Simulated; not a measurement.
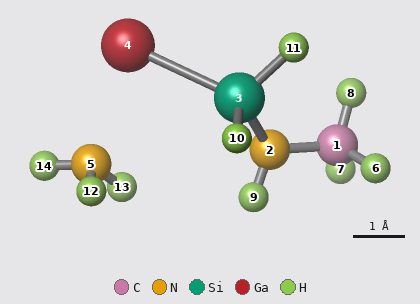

Figure 1. The structure as given in the input (ball-and-stick view, seen at a tilt; atoms are numbered from 1 in the order of the input). Sticks mark near contacts.

**Molecular dynamics, with input and output: CH9GaN2Si (part 1 of 4)**

CH9GaN2Si, computed with RHF/def2-SVP.

It belongs to a series of runs on one base structure; here: dynamics from the highest image of the converged band. Figures and captions count atoms from 1; the log counts them from 0 in places.

Input file:
```yaml
crystal:
  periodic: [false, false, false]
  atoms:
    - { symbol: C, position_ang: [-1.468119, 1.621095, 0.867637] }
    - { symbol: "N", position_ang: [-0.46215, 0.736229, 0.317467] }
    - { symbol: Si, position_ang: [0.076689, -0.75367, 1.120172] }
    - { symbol: Ga, position_ang: [-0.113779, -2.660466, -0.633946] }
    - { symbol: "N", position_ang: [1.440539, -1.250275, -1.980206] }
    - { symbol: H, position_ang: [-1.105296, 2.256932, 1.68604] }
    - { symbol: H, position_ang: [-1.876505, 2.277169, 0.094091] }
    - { symbol: H, position_ang: [-2.300979, 1.036314, 1.259266] }
    - { symbol: H, position_ang: [0.259034, 1.250406, -0.153292] }
    - { symbol: H, position_ang: [1.431738, -0.512953, 1.735363] }
    - { symbol: H, position_ang: [-0.842014, -0.917793, 2.288465] }
    - { symbol: H, position_ang: [2.329737, -1.064222, -1.544567] }
    - { symbol: H, position_ang: [0.998426, -0.362186, -2.157912] }
    - { symbol: H, position_ang: [1.619778, -1.685582, -2.869476] }
basis:
  gaussian: { orbitals: def2-SVP }
hamiltonian:
  xc: hf
md:
  timestep: 0.5
  n_steps: 200
  ensemble: nve
  temperature: 100.0
  initial_velocities: maxwell_boltzmann
  seed: 12301
```

Launched with:
```bash
dft run input.yaml --threads 2 --pin off --max-ram 3072MiB --backend cpu --events-out ev --progress --plain --runs-dir out
```

The program's output:
```
Engine: dft, aarch64-unknown-linux-gnu
Functional definition: HF
  exchange = exact_x
  correlation = 0
1484 factors; integrals over basis functions are off by at most 3.9e-4 eV
mean field evaluation 1: about -64316.4680 eV, gradient 3.8e1 eV
mean field evaluation 2: about -64316.5560 eV, gradient 3.8e1 eV
mean field evaluation 4: about -64320.3434 eV, gradient 3.9e0 eV
mean field evaluation 8: about -64320.4155 eV, gradient 3.1e-1 eV
mean field evaluation 16: about -64300.8430 eV, gradient 1.0e1 eV
mean field -64320.41642164 eV, -2363.7317055511 hartree, gradient 2.1e-5 eV, S^2 0.000000; 0 other end points of the search recorded, 0 dependent functions left out
the calculation of the forces begins
reference -64320.41642164 eV, -2363.7317055511 hartree; 37, 37 occupied and 100, 100 virtual orbitals, 1484 factors
md step     0: t =     0.00 fs  T =   100.0 K  F+E_penalty+E_count = -64320.41642164 eV  E_kin = 0.155112 eV  conserved = -64320.26130964 eV  (41 SCF iters)
these checks for a lower state are left out or cut short: starts, cluster_reference, orbital_swaps, neighbouring_geometries, increment
1484 factors; integrals over basis functions are off by at most 4.1e-4 eV
mean field -64320.41019539 eV, -2363.7314767408 hartree, gradient 1.6e-5 eV, S^2 0.000000; 0 other end points of the search recorded, 0 dependent functions left out
the calculation of the forces begins
reference -64320.41019539 eV, -2363.7314767408 hartree; 37, 37 occupied and 100, 100 virtual orbitals, 1484 factors
md step     1: t =     0.50 fs  T =    96.1 K  F+E_penalty+E_count = -64320.41019539 eV  E_kin = 0.149041 eV  conserved = -64320.26115485 eV  (29 SCF iters)
[... from here on the SCF iterations and repeated set-up lines of each step are left out, up to the last step ...]
md step     2: t =     1.00 fs  T =    85.8 K  F+E_penalty+E_count = -64320.39390798 eV  E_kin = 0.133113 eV  conserved = -64320.26079483 eV  (30 SCF iters)
md step     3: t =     1.50 fs  T =    72.7 K  F+E_penalty+E_count = -64320.37310740 eV  E_kin = 0.112731 eV  conserved = -64320.26037651 eV  (28 SCF iters)
md step     4: t =     2.00 fs  T =    60.7 K  F+E_penalty+E_count = -64320.35428452 eV  E_kin = 0.094224 eV  conserved = -64320.26006044 eV  (28 SCF iters)
md step     5: t =     2.50 fs  T =    53.1 K  F+E_penalty+E_count = -64320.34237022 eV  E_kin = 0.082416 eV  conserved = -64320.25995417 eV  (28 SCF iters)
md step     6: t =     3.00 fs  T =    50.9 K  F+E_penalty+E_count = -64320.33904822 eV  E_kin = 0.078976 eV  conserved = -64320.26007175 eV  (29 SCF iters)
md step     7: t =     3.50 fs  T =    53.0 K  F+E_penalty+E_count = -64320.34252155 eV  E_kin = 0.082184 eV  conserved = -64320.26033712 eV  (29 SCF iters)
md step     8: t =     4.00 fs  T =    56.8 K  F+E_penalty+E_count = -64320.34867852 eV  E_kin = 0.088051 eV  conserved = -64320.26062740 eV  (29 SCF iters)
md step     9: t =     4.50 fs  T =    59.4 K  F+E_penalty+E_count = -64320.35301174 eV  E_kin = 0.092187 eV  conserved = -64320.26082486 eV  (29 SCF iters)
md step    10: t =     5.00 fs  T =    59.1 K  F+E_penalty+E_count = -64320.35247155 eV  E_kin = 0.091614 eV  conserved = -64320.26085740 eV  (29 SCF iters)
md step    11: t =     5.50 fs  T =    55.4 K  F+E_penalty+E_count = -64320.34660111 eV  E_kin = 0.085881 eV  conserved = -64320.26072041 eV  (29 SCF iters)
md step    12: t =     6.00 fs  T =    49.7 K  F+E_penalty+E_count = -64320.33759418 eV  E_kin = 0.077115 eV  conserved = -64320.26047901 eV  (30 SCF iters)
md step    13: t =     6.50 fs  T =    44.5 K  F+E_penalty+E_count = -64320.32925722 eV  E_kin = 0.069014 eV  conserved = -64320.26024363 eV  (30 SCF iters)
md step    14: t =     7.00 fs  T =    42.0 K  F+E_penalty+E_count = -64320.32527074 eV  E_kin = 0.065147 eV  conserved = -64320.26012354 eV  (30 SCF iters)
md step    15: t =     7.50 fs  T =    43.4 K  F+E_penalty+E_count = -64320.32749758 eV  E_kin = 0.067323 eV  conserved = -64320.26017455 eV  (30 SCF iters)
md step    16: t =     8.00 fs  T =    48.2 K  F+E_penalty+E_count = -64320.33513376 eV  E_kin = 0.074763 eV  conserved = -64320.26037043 eV  (30 SCF iters)
md step    17: t =     8.50 fs  T =    54.5 K  F+E_penalty+E_count = -64320.34511412 eV  E_kin = 0.084495 eV  conserved = -64320.26061888 eV  (30 SCF iters)
md step    18: t =     9.00 fs  T =    59.8 K  F+E_penalty+E_count = -64320.35355115 eV  E_kin = 0.092745 eV  conserved = -64320.26080618 eV  (30 SCF iters)
md step    19: t =     9.50 fs  T =    62.3 K  F+E_penalty+E_count = -64320.35749356 eV  E_kin = 0.096640 eV  conserved = -64320.26085350 eV  (30 SCF iters)
md step    20: t =    10.00 fs  T =    61.5 K  F+E_penalty+E_count = -64320.35614061 eV  E_kin = 0.095386 eV  conserved = -64320.26075500 eV  (30 SCF iters)
md step    21: t =    10.50 fs  T =    58.3 K  F+E_penalty+E_count = -64320.35094491 eV  E_kin = 0.090371 eV  conserved = -64320.26057374 eV  (30 SCF iters)
md step    22: t =    11.00 fs  T =    54.3 K  F+E_penalty+E_count = -64320.34465196 eV  E_kin = 0.084249 eV  conserved = -64320.26040275 eV  (29 SCF iters)
md step    23: t =    11.50 fs  T =    51.3 K  F+E_penalty+E_count = -64320.33988524 eV  E_kin = 0.079574 eV  conserved = -64320.26031130 eV  (30 SCF iters)
md step    24: t =    12.00 fs  T =    50.1 K  F+E_penalty+E_count = -64320.33806735 eV  E_kin = 0.077750 eV  conserved = -64320.26031723 eV  (30 SCF iters)
md step    25: t =    12.50 fs  T =    50.8 K  F+E_penalty+E_count = -64320.33912530 eV  E_kin = 0.078733 eV  conserved = -64320.26039181 eV  (30 SCF iters)
md step    26: t =    13.00 fs  T =    52.5 K  F+E_penalty+E_count = -64320.34191938 eV  E_kin = 0.081434 eV  conserved = -64320.26048546 eV  (30 SCF iters)
md step    27: t =    13.50 fs  T =    54.4 K  F+E_penalty+E_count = -64320.34501101 eV  E_kin = 0.084457 eV  conserved = -64320.26055390 eV  (40 SCF iters)
md step    28: t =    14.00 fs  T =    55.9 K  F+E_penalty+E_count = -64320.34735777 eV  E_kin = 0.086782 eV  conserved = -64320.26057542 eV  (31 SCF iters)
md step    29: t =    14.50 fs  T =    56.8 K  F+E_penalty+E_count = -64320.34864295 eV  E_kin = 0.088082 eV  conserved = -64320.26056074 eV  (31 SCF iters)
md step    30: t =    15.00 fs  T =    57.1 K  F+E_penalty+E_count = -64320.34910813 eV  E_kin = 0.088563 eV  conserved = -64320.26054477 eV  (31 SCF iters)
md step    31: t =    15.50 fs  T =    57.0 K  F+E_penalty+E_count = -64320.34902276 eV  E_kin = 0.088464 eV  conserved = -64320.26055907 eV  (30 SCF iters)
md step    32: t =    16.00 fs  T =    56.5 K  F+E_penalty+E_count = -64320.34820989 eV  E_kin = 0.087607 eV  conserved = -64320.26060273 eV  (30 SCF iters)
md step    33: t =    16.50 fs  T =    55.1 K  F+E_penalty+E_count = -64320.34607156 eV  E_kin = 0.085436 eV  conserved = -64320.26063517 eV  (30 SCF iters)
md step    34: t =    17.00 fs  T =    52.6 K  F+E_penalty+E_count = -64320.34218296 eV  E_kin = 0.081574 eV  conserved = -64320.26060922 eV  (30 SCF iters)
md step    35: t =    17.50 fs  T =    49.3 K  F+E_penalty+E_count = -64320.33698805 eV  E_kin = 0.076476 eV  conserved = -64320.26051204 eV  (30 SCF iters)
md step    36: t =    18.00 fs  T =    46.2 K  F+E_penalty+E_count = -64320.33199806 eV  E_kin = 0.071620 eV  conserved = -64320.26037820 eV  (30 SCF iters)
md step    37: t =    18.50 fs  T =    44.5 K  F+E_penalty+E_count = -64320.32927702 eV  E_kin = 0.069008 eV  conserved = -64320.26026946 eV  (30 SCF iters)
md step    38: t =    19.00 fs  T =    45.3 K  F+E_penalty+E_count = -64320.33050101 eV  E_kin = 0.070259 eV  conserved = -64320.26024162 eV  (31 SCF iters)
md step    39: t =    19.50 fs  T =    48.8 K  F+E_penalty+E_count = -64320.33608878 eV  E_kin = 0.075769 eV  conserved = -64320.26031950 eV  (31 SCF iters)
md step    40: t =    20.00 fs  T =    54.4 K  F+E_penalty+E_count = -64320.34480419 eV  E_kin = 0.084318 eV  conserved = -64320.26048576 eV  (30 SCF iters)
md step    41: t =    20.50 fs  T =    60.2 K  F+E_penalty+E_count = -64320.35402350 eV  E_kin = 0.093340 eV  conserved = -64320.26068326 eV  (30 SCF iters)
md step    42: t =    21.00 fs  T =    64.3 K  F+E_penalty+E_count = -64320.36062635 eV  E_kin = 0.099791 eV  conserved = -64320.26083559 eV  (30 SCF iters)
md step    43: t =    21.50 fs  T =    65.3 K  F+E_penalty+E_count = -64320.36219308 eV  E_kin = 0.101314 eV  conserved = -64320.26087883 eV  (29 SCF iters)
md step    44: t =    22.00 fs  T =    62.7 K  F+E_penalty+E_count = -64320.35801098 eV  E_kin = 0.097222 eV  conserved = -64320.26078936 eV  (29 SCF iters)
md step    45: t =    22.50 fs  T =    57.3 K  F+E_penalty+E_count = -64320.34945462 eV  E_kin = 0.088861 eV  conserved = -64320.26059369 eV  (29 SCF iters)
md step    46: t =    23.00 fs  T =    51.1 K  F+E_penalty+E_count = -64320.33957002 eV  E_kin = 0.079208 eV  conserved = -64320.26036207 eV  (29 SCF iters)
md step    47: t =    23.50 fs  T =    46.3 K  F+E_penalty+E_count = -64320.33197107 eV  E_kin = 0.071786 eV  conserved = -64320.26018508 eV  (30 SCF iters)
md step    48: t =    24.00 fs  T =    44.6 K  F+E_penalty+E_count = -64320.32940070 eV  E_kin = 0.069257 eV  conserved = -64320.26014339 eV  (31 SCF iters)
md step    49: t =    24.50 fs  T =    46.6 K  F+E_penalty+E_count = -64320.33248558 eV  E_kin = 0.072219 eV  conserved = -64320.26026641 eV  (31 SCF iters)
md step    50: t =    25.00 fs  T =    50.8 K  F+E_penalty+E_count = -64320.33930203 eV  E_kin = 0.078794 eV  conserved = -64320.26050773 eV  (30 SCF iters)
md step    51: t =    25.50 fs  T =    55.0 K  F+E_penalty+E_count = -64320.34611366 eV  E_kin = 0.085355 eV  conserved = -64320.26075864 eV  (30 SCF iters)
md step    52: t =    26.00 fs  T =    56.8 K  F+E_penalty+E_count = -64320.34907131 eV  E_kin = 0.088176 eV  conserved = -64320.26089502 eV  (30 SCF iters)
md step    53: t =    26.50 fs  T =    55.0 K  F+E_penalty+E_count = -64320.34612598 eV  E_kin = 0.085287 eV  conserved = -64320.26083859 eV  (30 SCF iters)
md step    54: t =    27.00 fs  T =    50.0 K  F+E_penalty+E_count = -64320.33822595 eV  E_kin = 0.077628 eV  conserved = -64320.26059793 eV  (41 SCF iters)
md step    55: t =    27.50 fs  T =    44.4 K  F+E_penalty+E_count = -64320.32915880 eV  E_kin = 0.068885 eV  conserved = -64320.26027355 eV  (30 SCF iters)
md step    56: t =    28.00 fs  T =    41.2 K  F+E_penalty+E_count = -64320.32397281 eV  E_kin = 0.063953 eV  conserved = -64320.26001943 eV  (31 SCF iters)
md step    57: t =    28.50 fs  T =    43.0 K  F+E_penalty+E_count = -64320.32659474 eV  E_kin = 0.066625 eV  conserved = -64320.25996994 eV  (30 SCF iters)
md step    58: t =    29.00 fs  T =    50.0 K  F+E_penalty+E_count = -64320.33777510 eV  E_kin = 0.077609 eV  conserved = -64320.26016606 eV  (29 SCF iters)
md step    59: t =    29.50 fs  T =    60.6 K  F+E_penalty+E_count = -64320.35446473 eV  E_kin = 0.093934 eV  conserved = -64320.26053035 eV  (30 SCF iters)
md step    60: t =    30.00 fs  T =    71.0 K  F+E_penalty+E_count = -64320.37100222 eV  E_kin = 0.110094 eV  conserved = -64320.26090787 eV  (30 SCF iters)
md step    61: t =    30.50 fs  T =    77.6 K  F+E_penalty+E_count = -64320.38150463 eV  E_kin = 0.120362 eV  conserved = -64320.26114302 eV  (29 SCF iters)
md step    62: t =    31.00 fs  T =    78.1 K  F+E_penalty+E_count = -64320.38228898 eV  E_kin = 0.121143 eV  conserved = -64320.26114552 eV  (30 SCF iters)
md step    63: t =    31.50 fs  T =    72.4 K  F+E_penalty+E_count = -64320.37329174 eV  E_kin = 0.112371 eV  conserved = -64320.26092122 eV  (29 SCF iters)
md step    64: t =    32.00 fs  T =    62.8 K  F+E_penalty+E_count = -64320.35800402 eV  E_kin = 0.097443 eV  conserved = -64320.26056119 eV  (29 SCF iters)
md step    65: t =    32.50 fs  T =    52.8 K  F+E_penalty+E_count = -64320.34204537 eV  E_kin = 0.081839 eV  conserved = -64320.26020668 eV  (29 SCF iters)
md step    66: t =    33.00 fs  T =    45.7 K  F+E_penalty+E_count = -64320.33095234 eV  E_kin = 0.070959 eV  conserved = -64320.25999324 eV  (29 SCF iters)
md step    67: t =    33.50 fs  T =    43.9 K  F+E_penalty+E_count = -64320.32806813 eV  E_kin = 0.068075 eV  conserved = -64320.25999296 eV  (29 SCF iters)
md step    68: t =    34.00 fs  T =    47.2 K  F+E_penalty+E_count = -64320.33341889 eV  E_kin = 0.073233 eV  conserved = -64320.26018557 eV  (30 SCF iters)
md step    69: t =    34.50 fs  T =    53.9 K  F+E_penalty+E_count = -64320.34402053 eV  E_kin = 0.083546 eV  conserved = -64320.26047436 eV  (30 SCF iters)
md step    70: t =    35.00 fs  T =    61.0 K  F+E_penalty+E_count = -64320.35537450 eV  E_kin = 0.094639 eV  conserved = -64320.26073559 eV  (30 SCF iters)
md step    71: t =    35.50 fs  T =    66.1 K  F+E_penalty+E_count = -64320.36340141 eV  E_kin = 0.102531 eV  conserved = -64320.26087047 eV  (30 SCF iters)
md step    72: t =    36.00 fs  T =    67.8 K  F+E_penalty+E_count = -64320.36599626 eV  E_kin = 0.105158 eV  conserved = -64320.26083856 eV  (30 SCF iters)
md step    73: t =    36.50 fs  T =    66.4 K  F+E_penalty+E_count = -64320.36366208 eV  E_kin = 0.102993 eV  conserved = -64320.26066891 eV  (30 SCF iters)
md step    74: t =    37.00 fs  T =    63.6 K  F+E_penalty+E_count = -64320.35905276 eV  E_kin = 0.098607 eV  conserved = -64320.26044556 eV  (30 SCF iters)
md step    75: t =    37.50 fs  T =    61.5 K  F+E_penalty+E_count = -64320.35564815 eV  E_kin = 0.095375 eV  conserved = -64320.26027336 eV  (31 SCF iters)
md step    76: t =    38.00 fs  T =    61.8 K  F+E_penalty+E_count = -64320.35611916 eV  E_kin = 0.095887 eV  conserved = -64320.26023210 eV  (31 SCF iters)
md step    77: t =    38.50 fs  T =    65.0 K  F+E_penalty+E_count = -64320.36110009 eV  E_kin = 0.100761 eV  conserved = -64320.26033860 eV  (29 SCF iters)
md step    78: t =    39.00 fs  T =    69.9 K  F+E_penalty+E_count = -64320.36892501 eV  E_kin = 0.108382 eV  conserved = -64320.26054286 eV  (30 SCF iters)
md step    79: t =    39.50 fs  T =    74.6 K  F+E_penalty+E_count = -64320.37641924 eV  E_kin = 0.115669 eV  conserved = -64320.26075048 eV  (30 SCF iters)
md step    80: t =    40.00 fs  T =    77.0 K  F+E_penalty+E_count = -64320.38036376 eV  E_kin = 0.119496 eV  conserved = -64320.26086814 eV  (30 SCF iters)
md step    81: t =    40.50 fs  T =    76.1 K  F+E_penalty+E_count = -64320.37893506 eV  E_kin = 0.118088 eV  conserved = -64320.26084699 eV  (29 SCF iters)
md step    82: t =    41.00 fs  T =    72.0 K  F+E_penalty+E_count = -64320.37245065 eV  E_kin = 0.111745 eV  conserved = -64320.26070551 eV  (42 SCF iters)
md step    83: t =    41.50 fs  T =    66.1 K  F+E_penalty+E_count = -64320.36308770 eV  E_kin = 0.102572 eV  conserved = -64320.26051601 eV  (29 SCF iters)
md step    84: t =    42.00 fs  T =    60.2 K  F+E_penalty+E_count = -64320.35377079 eV  E_kin = 0.093406 eV  conserved = -64320.26036485 eV  (29 SCF iters)
md step    85: t =    42.50 fs  T =    55.8 K  F+E_penalty+E_count = -64320.34684704 eV  E_kin = 0.086540 eV  conserved = -64320.26030683 eV  (29 SCF iters)
md step    86: t =    43.00 fs  T =    53.4 K  F+E_penalty+E_count = -64320.34323987 eV  E_kin = 0.082898 eV  conserved = -64320.26034236 eV  (29 SCF iters)
md step    87: t =    43.50 fs  T =    52.9 K  F+E_penalty+E_count = -64320.34242951 eV  E_kin = 0.082001 eV  conserved = -64320.26042834 eV  (29 SCF iters)
md step    88: t =    44.00 fs  T =    53.2 K  F+E_penalty+E_count = -64320.34310389 eV  E_kin = 0.082594 eV  conserved = -64320.26050993 eV  (29 SCF iters)
md step    89: t =    44.50 fs  T =    53.8 K  F+E_penalty+E_count = -64320.34399909 eV  E_kin = 0.083447 eV  conserved = -64320.26055226 eV  (28 SCF iters)
md step    90: t =    45.00 fs  T =    54.1 K  F+E_penalty+E_count = -64320.34444146 eV  E_kin = 0.083886 eV  conserved = -64320.26055559 eV  (29 SCF iters)
md step    91: t =    45.50 fs  T =    54.0 K  F+E_penalty+E_count = -64320.34434661 eV  E_kin = 0.083796 eV  conserved = -64320.26055035 eV  (29 SCF iters)
md step    92: t =    46.00 fs  T =    53.6 K  F+E_penalty+E_count = -64320.34377268 eV  E_kin = 0.083204 eV  conserved = -64320.26056890 eV  (29 SCF iters)
md step    93: t =    46.50 fs  T =    52.8 K  F+E_penalty+E_count = -64320.34244745 eV  E_kin = 0.081834 eV  conserved = -64320.26061312 eV  (29 SCF iters)
md step    94: t =    47.00 fs  T =    51.0 K  F+E_penalty+E_count = -64320.33974420 eV  E_kin = 0.079097 eV  conserved = -64320.26064671 eV  (30 SCF iters)
md step    95: t =    47.50 fs  T =    48.1 K  F+E_penalty+E_count = -64320.33523114 eV  E_kin = 0.074612 eV  conserved = -64320.26061913 eV  (30 SCF iters)
md step    96: t =    48.00 fs  T =    44.4 K  F+E_penalty+E_count = -64320.32940776 eV  E_kin = 0.068897 eV  conserved = -64320.26051054 eV  (30 SCF iters)
md step    97: t =    48.50 fs  T =    41.0 K  F+E_penalty+E_count = -64320.32398956 eV  E_kin = 0.063636 eV  conserved = -64320.26035354 eV  (30 SCF iters)
md step    98: t =    49.00 fs  T =    39.5 K  F+E_penalty+E_count = -64320.32141362 eV  E_kin = 0.061197 eV  conserved = -64320.26021686 eV  (31 SCF iters)
md step    99: t =    49.50 fs  T =    41.0 K  F+E_penalty+E_count = -64320.32379302 eV  E_kin = 0.063625 eV  conserved = -64320.26016757 eV  (31 SCF iters)
md step   100: t =    50.00 fs  T =    46.2 K  F+E_penalty+E_count = -64320.33188220 eV  E_kin = 0.071643 eV  conserved = -64320.26023904 eV  (30 SCF iters)
md step   101: t =    50.50 fs  T =    54.2 K  F+E_penalty+E_count = -64320.34454837 eV  E_kin = 0.084130 eV  conserved = -64320.26041853 eV  (30 SCF iters)
md step   102: t =    51.00 fs  T =    63.4 K  F+E_penalty+E_count = -64320.35896521 eV  E_kin = 0.098315 eV  conserved = -64320.26065057 eV  (30 SCF iters)
md step   103: t =    51.50 fs  T =    71.3 K  F+E_penalty+E_count = -64320.37148435 eV  E_kin = 0.110631 eV  conserved = -64320.26085345 eV  (30 SCF iters)
md step   104: t =    52.00 fs  T =    76.1 K  F+E_penalty+E_count = -64320.37891568 eV  E_kin = 0.117966 eV  conserved = -64320.26094944 eV  (30 SCF iters)
md step   105: t =    52.50 fs  T =    76.6 K  F+E_penalty+E_count = -64320.37974078 eV  E_kin = 0.118842 eV  conserved = -64320.26089890 eV  (30 SCF iters)
md step   106: t =    53.00 fs  T =    73.5 K  F+E_penalty+E_count = -64320.37472764 eV  E_kin = 0.114006 eV  conserved = -64320.26072154 eV  (30 SCF iters)
md step   107: t =    53.50 fs  T =    68.4 K  F+E_penalty+E_count = -64320.36662305 eV  E_kin = 0.106131 eV  conserved = -64320.26049169 eV  (30 SCF iters)
```

The run behind this (14 atoms in its input) took 7 min on 2 threads of Arm Neoverse V2, with a peak memory of 0.35 GiB. The host was shared with other jobs. The program was a development build.
